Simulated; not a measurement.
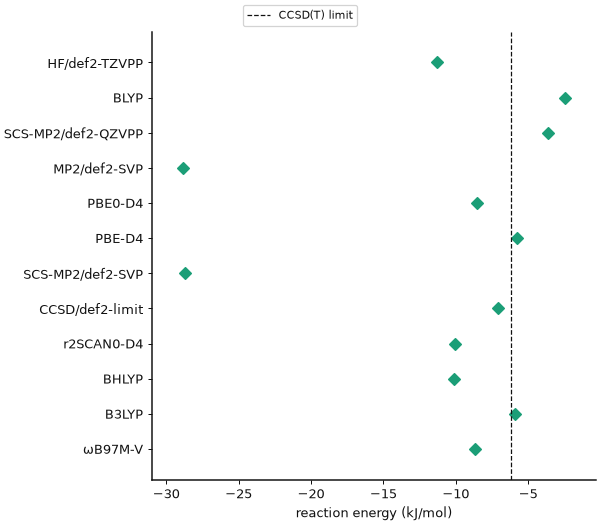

Electronic reaction energy of C₂H₂BrF₃ (FC(F)(F)CBr) + CH₅N (CN) → C₃H₆F₃N (CNCC(F)(F)F) + HBr (Br) (SMILES in brackets) at several levels (functionals in def2-TZVPP unless a basis is named), isolated molecules at PBE0-D4 triple-zeta geometries, minima by their frequencies, no zero-point or thermal terms. The line is frozen-core CCSD(T) at the basis limit (MP2 extrapolated from triple and quadruple zeta, plus CCSD(T) less MP2 in a smaller set). No dispersion term is added to BLYP, BHLYP and B3LYP. The distance of SCS-MP2/def2-QZVPP, MP2/def2-SVP and SCS-MP2/def2-SVP to the limit includes basis error.

Question: What range do the values span, the line included?

Answer: From −28.9 kJ/mol (MP2/def2-SVP) to −2.4 kJ/mol (BLYP).

Question: What do zero-point energy and temperature add?

Answer: Zero-point change −7.5 kJ/mol; at 298.15 K and 1 bar the CCSD(T) limit plus thermal terms gives an enthalpy of reaction of −12.6 and a free energy of −5.5 kJ/mol (harmonic PBE0-D4 modes, ideal gas).

Known limits of this run: no scalar relativity up to krypton; outer-core shells are correlated without core-valence functions, which makes the correlated values less sure; one conformer of each flexible molecule.
